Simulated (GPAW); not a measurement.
## free-standing square Fe monolayer, spacing 3.024 A: which magnetic order is lowest

A self-consistent run ends on one state, which hangs on the start. Several orders of free-standing square Fe monolayer, spacing 3.024 A are started in GPAW and their energies compared.

Program: GPAW 26.7.0. Level of theory: LDA; plane waves with GPAW's PAW setups, scalar-relativistic. Results are calculated unless marked as measured.

## Step 1: The starting structure

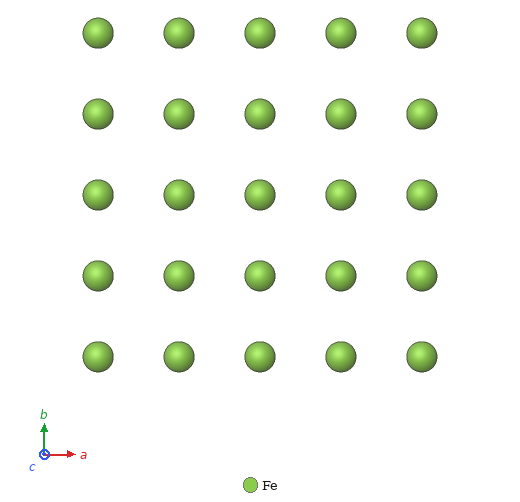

Start, viewed from above; iron green. 4×4×1 cells are drawn. Some periodic images of atoms are drawn too.

The cell holds 1 atom: 1 Fe. Cell: a = 3.024 Å, b = 3.024 Å, c = 14.000 Å, α = 90.0°, β = 90.0°, γ = 90.0°. model lattice. Vacuum lies along c.

## Step 2: Start 1: ferro +

The parallel start comes first: it fits the smallest cell, keeps the most symmetry and shows whether parallel moments form.

The input, order1.py:

```python
import json
import numpy as np
from ase import Atoms
from ase.parallel import paropen, parprint
from gpaw import GPAW

atoms = Atoms(['Fe'],
    cell=[[3.024, 0.0, 0.0],
         [0.0, 3.024, 0.0],
         [0.0, 0.0, 14.0]],
    scaled_positions=[[0.0, 0.0, 0.5]],
    pbc=True,
    magmoms=[2.8])
atoms.calc = GPAW(mode={'name': 'pw', 'ecut': 550},
    xc='LDA',
    kpts={'size': (10, 10, 1), 'gamma': True},
    occupations={'name': 'fermi-dirac', 'width': 0.05},
    convergence={'density': 0.0001, 'energy': 1e-05},
    maxiter=200,
    symmetry={'tolerance': 1e-4},
    txt='order1.txt')
e = atoms.get_potential_energy(force_consistent=True)
res = {'free_energy': e, 'energy_sigma0': atoms.get_potential_energy(), 'fermi_energy': atoms.calc.get_fermi_level()}
res['moments'] = atoms.get_magnetic_moments().tolist()
res['total'] = atoms.get_magnetic_moment()
parprint('site moments (muB):', np.round(res['moments'], 3))
parprint(f"total moment: {res['total']:.3f} muB")
parprint(f'free energy: {e:.6f} eV')
atoms.calc.write('order1.gpw')
with paropen('results.json', 'w') as f:
    json.dump(res, f)
```

Command:

```console
$ OMP_NUM_THREADS=1 python3 order1.py > order1.log
```

The log of the run:

```text
site moments (muB): [3.112]
total moment: 3.379 muB
free energy: -6.106757 eV

--- order1.txt ---
Input parameters:
  mode=PW(ecut=550),
  convergence={'density': 0.0001, 'energy': 1e-05},
  kpts=MonkhorstPack(size=(10, 10, 1), gamma=True),
  maxiter=200,
  occupations=Occupations(name='fermi-dirac', width=0.05),
  symmetry=Symmetry(tolerance=0.0001),
  xc=XC(name='LDA')

Diagonalizing LCAO Hamiltonian
Converting LCAO to pw mode
   .------.
  /|      |
 * |      |
 | |      |
 | |      |
 | |      |
 | |      |
 | |      |
 | |      |
 | |      |
 Fe|      |
 | |      |
 | |      |
 | |      |
 | |      |
 | |      |
 | |      |
 | .------.
 |/      /
 *------*

Atoms  # Å, Bohr magnetons
|   | symbol |        x |        y |        z |    initial magnetic moments |
|---|--------|----------|----------|----------|-----------------------------|
| 0 |     Fe | 0.000000 | 0.000000 | 7.000000 | ( 0.0000,  0.0000,  2.8000) |

Unit cell  # Å
| periodic |        x |        y |         z |   lengths |    angles |
|----------|----------|----------|-----------|-----------|-----------|
|      yes | 3.024000 | 0.000000 |  0.000000 |  3.024000 | 90.000000 |
|      yes | 0.000000 | 3.024000 |  0.000000 |  3.024000 | 90.000000 |
|      yes | 0.000000 | 0.000000 | 14.000000 | 14.000000 | 90.000000 |

Number of symmetries: 16

BZ-sampling:
  Number of BZ points: 100
  Number of IBZ points: 21

  Monkhorst-Pack size: [10, 10, 1]
  Monkhorst-Pack shift: [0.05, 0.05, 0.0]

K-points  # in reciprocal-cell coordinates
|     |                                coordinates |     weight |
|-----|--------------------------------------------|------------|
|   0 | (  0.00000000,   0.00000000,   0.00000000) | 0.01000000 |
|   1 | (  0.10000000,   0.00000000,   0.00000000) | 0.04000000 |
|   2 | (  0.10000000,   0.10000000,   0.00000000) | 0.04000000 |
|   3 | (  0.20000000,   0.00000000,   0.00000000) | 0.04000000 |
|   4 | (  0.20000000,   0.10000000,   0.00000000) | 0.08000000 |
|   5 | (  0.20000000,   0.20000000,   0.00000000) | 0.04000000 |
|   6 | (  0.30000000,   0.00000000,   0.00000000) | 0.04000000 |
|   7 | (  0.30000000,   0.10000000,   0.00000000) | 0.08000000 |
|   8 | (  0.30000000,   0.20000000,   0.00000000) | 0.08000000 |
|   9 | (  0.30000000,   0.30000000,   0.00000000) | 0.04000000 |
| ... |                                            |            |
|  20 | (  0.50000000,   0.50000000,   0.00000000) | 0.01000000 |

Plane wave coefficients: 3792
Cutoff: 550.0 eV

Spin-components: 2 (collinear spins)
Bands:           9
Projectors:      6
Spin-degeneracy: 1
Datatype:        complex128

Parallelization:
  kpt:    1
  domain: 1
  band:   1

Density:
  Valence electrons: 8.0
  Components: 2
  Grid points: [18 18 80]
  Charge: 0.0  # |e|

Potential:
  Grid points: [18 18 80]

species:
  Fe:
    name:    Iron
    Z:       26.0
    valence: 8
    core:    18
    charge:  0.0  # [|e|]
    compensation charges:
      type: gauss
      rc: 0.33  # [Å]
      lmax: 2
    cutoffs:
      filter: 2.06  # [Å]
      core: 2.67  # [Å]
    projectors
    | kind |    occ | energy [eV] | rcut [Å] |
    |------|--------|-------------|----------|
    |   4s |  2.000 |      -5.481 |    1.164 |
    |   4p |  0.000 |      -1.431 |    1.058 |
    |   3d |  6.000 |      -7.753 |    1.058 |
    |    s |        |      21.730 |    1.164 |
    |    p |        |      25.780 |    1.058 |
    |    d |        |      19.459 |    1.058 |

    Using partial waves for Fe as LCAO basis

Reference energy: -34557.939371  # eV

eigensolver:
  PPCG
  Converge bands: occupied
  niter=2

density mixing:
  MSR1-Mixer
  Pratt-step length: 0.05
  Maximum mixing coefficient: 0.75
  Old densities: 10
  SVD Regularization: 0.005
  Good broyden scale: 1.0
  Trust region scale: 1.0
  Backstep threshold: 4.0
  History deletion threshold: 6.0
  Fourier metric: weight=20.0, sigma=0.015

occupation numbers:
  Fermi-Dirac:
    width: 0.0500  # eV

poisson solver:
  ecut: 4400.0  # eV

xc functional:
  name: None

convergence criteria:
- Maximum integral of absolute [dens]ity change: 0.0001 electrons / valence electron
- Maximum [total energy] change in last 3 cyles: 1e-05 eV / valence electron
- Maximum integral of absolute [eigenst]ate change: 4e-08 eV^2 / valence electron
maximum number of iterations: 200

SCF iterations
|iter     |      energy | eigst |  dens |  magmom |
|---------|-------------|-------|-------|---------|
|iter:   1|       0s |   -6.500477 | -0.11 |       |  +2.8044|
|iter:   2|       0s |   -6.253736 | -1.15 | -0.66 |  +2.8101|
|iter:   3|       1s |   -6.041827 | -0.95 | -0.76 |  +2.9567|
|iter:   4|       2s |   -6.068669 | -1.77 | -1.01 |  +3.1650|
|iter:   5|       3s |   -6.088785 | -2.33 | -1.34 |  +3.3422|
|iter:   6|       4s |   -6.091352 | -2.88 | -1.84 |  +3.3926|
|iter:   7|       4s |   -6.091689 | -3.66 | -2.33 |  +3.3824|
|iter:   8|       5s |   -6.091886 | -4.05 | -2.66 |  +3.3770|
|iter:   9|       6s |   -6.091955 | -4.51 | -3.16 |  +3.3788|
|iter:  10|       7s |   -6.091968 | -4.80 | -3.69 |  +3.3791|
|iter:  11|       8s |   -6.091970c| -5.04 | -3.99 |  +3.3794|
|iter:  12|       8s |   -6.091972c| -5.37 | -4.45c|  +3.3793|
|iter:  13|       9s |   -6.091973c| -5.56 | -4.86c|  +3.3793|
|iter:  14|      10s |   -6.091973c| -5.81 | -5.34c|  +3.3793|
|iter:  15|      10s |   -6.091973c| -6.08 | -5.39c|  +3.3793|
|iter:  16|      11s |   -6.091973c| -6.33 | -5.46c|  +3.3793|
|iter:  17|      12s |   -6.091973c| -6.53 | -5.80c|  +3.3793|
|iter:  18|      12s |   -6.091973c| -6.76 | -5.98c|  +3.3793|
|iter:  19|      13s |   -6.091973c| -6.96 | -6.01c|  +3.3793|
|iter:  20|      13s |   -6.091973c| -7.18 | -6.04c|  +3.3793|
|iter:  21|      14s |   -6.091973c| -7.37 | -6.37c|  +3.3793|
|iter:  22|      14s |   -6.091973c| -7.54c| -6.21c|  +3.3793|

Converged in 22 steps
Energy contributions relative to reference atoms: (reference = -34557.939371)

Energy contributions:
  Kinetic:           8.138011
  Coulomb:          -6.816534
  Zero:             -0.052212
  External:          0.000000
  Xc:               -7.346454
  Entropy:          -0.029567
  Spinorbit:         0.000000
  ----------------------------
  Free energy:      -6.106757
  Extrapolated:     -6.091973

dipole moment: (-7.323740, -7.323740, -0.000070)  # |e|*Ang

Total magnetic moment: (0.000000, 0.000000, 3.379272)

Local magnetic moments
|        x |        y |        z |
|----------|----------|----------|
| 0.000000 | 0.000000 | 3.111762 |  # Fe   0

Fermi level: -2.825
Eigenvalues  # (at kpt = [0.000, 0.000, 0.000])
| band index |      eig [eV] | occ [0-1] |      eig [eV] | occ [0-1] |
|------------|---------------|-----------|---------------|-----------|
|          0 |        -7.069 |     1.000 |        -6.324 |     1.000 |
|          1 |        -5.807 |     1.000 |        -3.417 |     1.000 |
|          2 |        -5.733 |     1.000 |        -2.857 |     0.653 |
|          3 |        -5.133 |     1.000 |        -2.235 |     0.000 |
|          4 |        -5.133 |     1.000 |        -2.235 |     0.000 |
|          5 |        -4.818 |     1.000 |        -1.760 |     0.000 |
|          6 |        -2.101 |     0.000 |        -1.690 |     0.000 |
|          7 |         0.989 |     0.000 |         1.093 |     0.000 |
|          8 |         2.197 |     0.000 |         2.269 |     0.000 |

No gap
No difference between direct/indirect transitions
```

The job ended after 18 s (1 MPI rank of AMD EPYC 9R45, shared host; peak memory 0.22 GiB).

Spin moment in the augmentation sphere by atom:

```csv
atom,spin moment in the augmentation sphere (μB)
Fe1,3.11
```

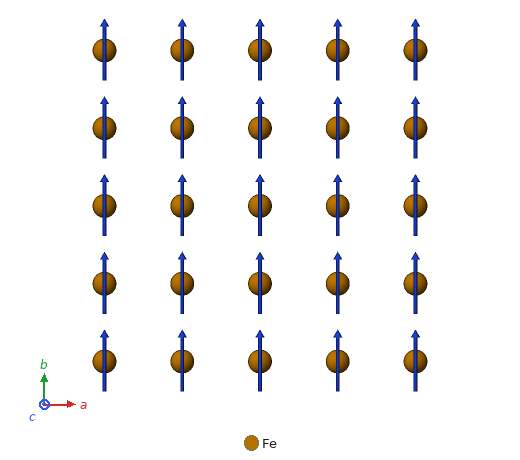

Spin moment in the augmentation sphere as arrows, the longest 3.11 μB. Up and down stand for the sign. Arrows give size and sign along the axis of quantisation, drawn up and down the page. 4×4×1 cells are drawn. Some periodic images of atoms are drawn too.

Numbers from this step:

* magnetization: 3.379 μB
* final state: ferromagnetic

After 22 cycles the largest moment stands at 3.11 μB.

## Step 3: Start 2: antiferro q=(1/2,1/2,0) +-

An opposed order shows whether the pairs that it reverses prefer unlike signs.

This order needs a doubled cell of 2 atoms. Its mesh is chosen so that both cells sample the same points.

The input, order2.py:

```python
import json
import numpy as np
from ase import Atoms
from ase.parallel import paropen, parprint
from gpaw import GPAW

atoms = Atoms(['Fe', 'Fe'],
    cell=[[6.048, 0.0, 0.0],
         [3.024, 3.024, 0.0],
         [0.0, 0.0, 14.0]],
    scaled_positions=[[0.0, 0.0, 0.5],
         [0.5, 0.0, 0.5]],
    pbc=True,
    magmoms=[2.8, -2.8])
atoms.calc = GPAW(mode={'name': 'pw', 'ecut': 550},
    xc='LDA',
    kpts={'size': (5, 10, 1), 'gamma': True},
    occupations={'name': 'fermi-dirac', 'width': 0.05},
    convergence={'density': 0.0001, 'energy': 1e-05},
    maxiter=200,
    symmetry={'tolerance': 1e-4},
    txt='order2.txt')
e = atoms.get_potential_energy(force_consistent=True)
res = {'free_energy': e, 'energy_sigma0': atoms.get_potential_energy(), 'fermi_energy': atoms.calc.get_fermi_level()}
res['moments'] = atoms.get_magnetic_moments().tolist()
res['total'] = atoms.get_magnetic_moment()
parprint('site moments (muB):', np.round(res['moments'], 3))
parprint(f"total moment: {res['total']:.3f} muB")
parprint(f'free energy: {e:.6f} eV')
atoms.calc.write('order2.gpw')
with paropen('results.json', 'w') as f:
    json.dump(res, f)
```

Command:

```console
$ OMP_NUM_THREADS=1 python3 order2.py > order2.log
```

The log of the run:

```text
UserWarning: Initial realspace grid (35,24,80) inconsistent with symmetries.
UserWarning: Using symmetrized grid: (35,35,80).

site moments (muB): [ 3.09 -3.09]
total moment: -0.000 muB
free energy: -11.727621 eV

--- order2.txt ---
Input parameters:
  mode=PW(ecut=550),
  convergence={'density': 0.0001, 'energy': 1e-05},
  kpts=MonkhorstPack(size=(5, 10, 1), gamma=True),
  maxiter=200,
  occupations=Occupations(name='fermi-dirac', width=0.05),
  symmetry=Symmetry(tolerance=0.0001),
  xc=XC(name='LDA')

Diagonalizing LCAO Hamiltonian
Converting LCAO to pw mode

       Fe     Fe

Atoms  # Å, Bohr magnetons
|   | symbol |        x |        y |        z |    initial magnetic moments |
|---|--------|----------|----------|----------|-----------------------------|
| 0 |     Fe | 0.000000 | 0.000000 | 7.000000 | ( 0.0000,  0.0000,  2.8000) |
| 1 |     Fe | 3.024000 | 0.000000 | 7.000000 | ( 0.0000,  0.0000, -2.8000) |

Unit cell  # Å
| periodic |        x |        y |         z |   lengths |    angles |
|----------|----------|----------|-----------|-----------|-----------|
|      yes | 6.048000 | 0.000000 |  0.000000 |  6.048000 | 90.000000 |
|      yes | 3.024000 | 3.024000 |  0.000000 |  4.276582 | 90.000000 |
|      yes | 0.000000 | 0.000000 | 14.000000 | 14.000000 | 45.000000 |

Number of symmetries: 8

BZ-sampling:
  Number of BZ points: 50
  Number of IBZ points: 18

  Monkhorst-Pack size: [5, 10, 1]
  Monkhorst-Pack shift: [0.0, 0.05, 0.0]

Plane wave coefficients: 7552
Cutoff: 550.0 eV

Spin-components: 2 (collinear spins)
Bands:           14
Projectors:      12
Spin-degeneracy: 1
Datatype:        complex128

Parallelization:
  kpt:    1
  domain: 1
  band:   1

Density:
  Valence electrons: 16.0
  Components: 2
  Grid points: [35 35 80]
  Charge: 0.0  # |e|

Potential:
  Grid points: [35 35 80]

[... setups left out ...]
Reference energy: -69115.878741  # eV

eigensolver:
  PPCG
  Converge bands: occupied
  niter=2

density mixing:
  MSR1-Mixer
  Pratt-step length: 0.05
  Maximum mixing coefficient: 0.75
  Old densities: 10
  SVD Regularization: 0.005
  Good broyden scale: 1.0
  Trust region scale: 1.0
  Backstep threshold: 4.0
  History deletion threshold: 6.0
  Fourier metric: weight=20.0, sigma=0.015

occupation numbers:
  Fermi-Dirac:
    width: 0.0500  # eV

poisson solver:
  ecut: 4400.0  # eV

xc functional:
  name: None

convergence criteria:
- Maximum integral of absolute [dens]ity change: 0.0001 electrons / valence electron
- Maximum [total energy] change in last 3 cyles: 1e-05 eV / valence electron
- Maximum integral of absolute [eigenst]ate change: 4e-08 eV^2 / valence electron
maximum number of iterations: 200

SCF iterations
|iter     |      energy | eigst |  dens |  magmom |
|---------|-------------|-------|-------|---------|
|iter:   1|       0s |  -12.448762 | -0.23 |       |  -0.0000|
|iter:   2|       3s |  -11.951418 | -1.23 | -0.65 |  -0.0000|
|iter:   3|       7s |  -11.501085 | -0.62 | -0.74 |  +0.0004|
|iter:   4|      10s |  -11.613163 | -1.58 | -1.06 |  -0.0133|
|iter:   5|      13s |  -12.238907 | -1.36 | -0.76 |  +0.0511|
|iter:   6|      17s |  -18.354205 | -0.02 | -0.41 |  -0.2523|
|iter:   7|      20s |  -14.464221 | +0.22 | -0.20 |  +0.0185|
|iter:   8|      24s |  -11.576671 | -0.64 | -0.29 |  -0.0251|
|iter:   9|      27s |  -11.732975 | -1.50 | -0.97 |  -0.0945|
|iter:  10|      30s |  -11.633268 | -2.14 | -0.62 |  -0.1396|
|iter:  11|      34s |  -11.635998 | -2.89 | -1.17 |  -0.1404|
|iter:  12|      37s |  -11.641416 | -2.71 | -1.30 |  -0.1324|
|iter:  13|      41s |  -11.648289 | -3.07 | -1.29 |  -0.1185|
|iter:  14|      45s |  -11.656640 | -3.25 | -1.36 |  -0.1033|
|iter:  15|      48s |  -11.664339 | -2.83 | -1.66 |  -0.0715|
|iter:  16|      52s |  -11.668703 | -3.17 | -1.61 |  -0.0862|
|iter:  17|      55s |  -11.668291 | -3.91 | -1.39 |  -0.0598|
|iter:  18|      59s |  -11.666718 | -3.55 | -1.55 |  -0.0164|
|iter:  19|      62s |  -11.666850 | -4.73 | -2.27 |  -0.0117|
|iter:  20|      65s |  -11.666584 | -4.42 | -2.33 |  -0.0011|
|iter:  21|      69s |  -11.666610 | -4.80 | -2.78 |  -0.0012|
|iter:  22|      72s |  -11.666634c| -5.37 | -2.96 |  -0.0005|
|iter:  23|      76s |  -11.666612c| -5.98 | -3.39 |  +0.0001|
|iter:  24|      79s |  -11.666615c| -6.39 | -3.59 |  +0.0000|
|iter:  25|      82s |  -11.666616c| -6.67 | -4.02c|  -0.0000|
|iter:  26|      85s |  -11.666619c| -7.10 | -4.74c|  -0.0001|
|iter:  27|      88s |  -11.666618c| -7.24 | -4.20c|  -0.0000|
|iter:  28|      90s |  -11.666618c| -7.56c| -5.38c|  -0.0000|

Converged in 28 steps
Energy contributions relative to reference atoms: (reference = -69115.878741)

Energy contributions:
  Kinetic:          17.325975
  Coulomb:         -14.295266
  Zero:             -0.105498
  External:          0.000000
  Xc:              -14.530827
  Entropy:          -0.122005
  Spinorbit:         0.000000
  ----------------------------
  Free energy:     -11.727621
  Extrapolated:    -11.666618

dipole moment: (-29.333860, -14.666913, -0.000140)  # |e|*Ang

Total magnetic moment: (0.000000, 0.000000, -0.000009)

Local magnetic moments
|        x |        y |         z |
|----------|----------|-----------|
| 0.000000 | 0.000000 |  3.090201 |  # Fe   0
| 0.000000 | 0.000000 | -3.090215 |  # Fe   1

Fermi level: -2.804
Eigenvalues  # (at kpt = [0.000, 0.000, 0.000])
| band index |      eig [eV] | occ [0-1] |      eig [eV] | occ [0-1] |
|------------|---------------|-----------|---------------|-----------|
|          0 |        -6.818 |     1.000 |        -6.818 |     1.000 |
|          1 |        -5.796 |     1.000 |        -5.796 |     1.000 |
|          2 |        -5.726 |     1.000 |        -5.726 |     1.000 |
|          3 |        -5.441 |     1.000 |        -5.441 |     1.000 |
|          4 |        -5.441 |     1.000 |        -5.441 |     1.000 |
|          5 |        -5.420 |     1.000 |        -5.420 |     1.000 |
|          6 |        -2.681 |     0.079 |        -2.681 |     0.079 |
|          7 |        -2.681 |     0.079 |        -2.681 |     0.079 |
|          8 |        -2.592 |     0.014 |        -2.592 |     0.014 |
|          9 |        -2.570 |     0.009 |        -2.570 |     0.009 |
|         10 |        -2.438 |     0.001 |        -2.438 |     0.001 |
|         11 |        -1.963 |     0.000 |        -1.963 |     0.000 |
|         12 |         1.103 |     0.000 |         1.103 |     0.000 |
|         13 |         1.103 |     0.000 |         1.103 |     0.000 |

No gap
No difference between direct/indirect transitions
```

Run time: 97 s. Hardware: 1 MPI rank; peak memory 0.41 GiB.

Spin moment in the augmentation sphere by atom:

```csv
atom,spin moment in the augmentation sphere (μB)
Fe1,3.09
Fe2,-3.09
```

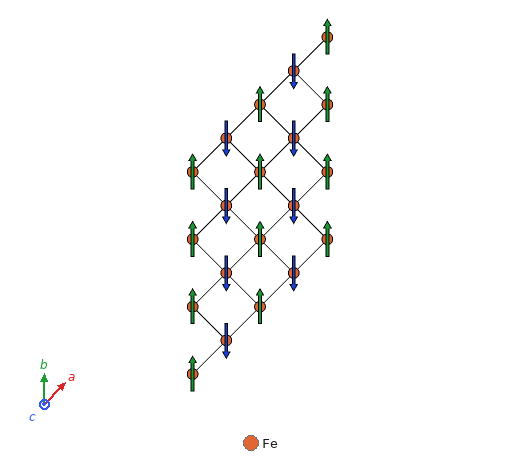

Spin moment in the augmentation sphere as arrows, the longest 3.09 μB. Up and down stand for the sign. Arrows give size and sign along the axis of quantisation, drawn up and down the page. The two directions have two colours. 2×3×1 cells are drawn. Some periodic images of atoms are drawn too.

Numbers from this step:

| Property | Result |
| --- | --- |
| magnetization | 0 μB |
| final state | antiferromagnetic |

It lies 243 meV a seeded atom over the first start, and its largest moment is 3.09 μB against 3.11 μB.

[end of part 1 of 2]

[Logs and program files are shortened in this print: banners, set-up blocks, solver, clock and traceback lines can be left out without a mark of their own.]

[Logs are printed without paths, hosts, clocks, repeated set-up lines and the standing remarks that a program may print on its own settings, such as how far it seeks lower states.]

[Hosts, paths, dates, database ids (printed as entryN), source tags and the programs' standing remarks are cut or masked in the printed files.]

[Where a cell is said to come from a database of computed structures, the database is the Materials Project.]
